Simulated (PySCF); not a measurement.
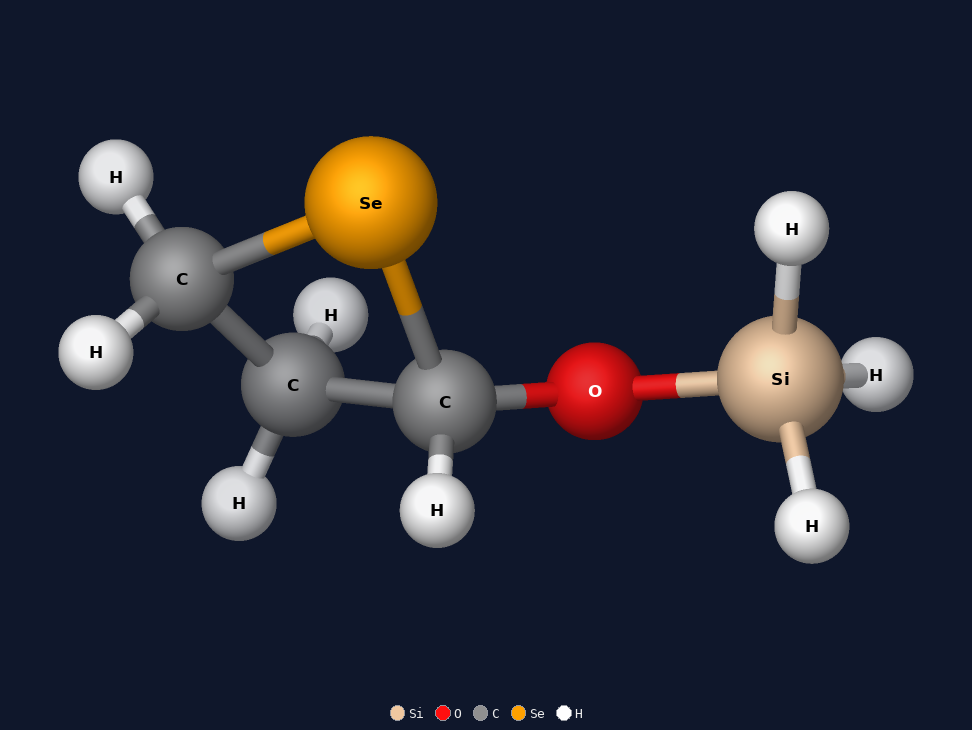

The geometry was computed by an optimisation with GFN2-xTB. No frequency run is at hand to confirm it as a minimum. Properties computed with B3LYP/pcJ-1 (pcSseg-1 on Se), gas phase (PySCF 2.14.0).

What does the calculation give?

The species is C₃H₈OSeSi (`[SiH3]O[C@@H]1CC[Se]1`).
- dipole moment: 1.32 D

The geometry is semi-empirical. Around Se, Si such bond lengths and angles can be off by a tenth of an ångström or more and by several degrees, and values that hang on the shape move with them.

Run time: the PySCF run behind this (14 atoms in its input) took 83 s on one thread (processor not recorded).
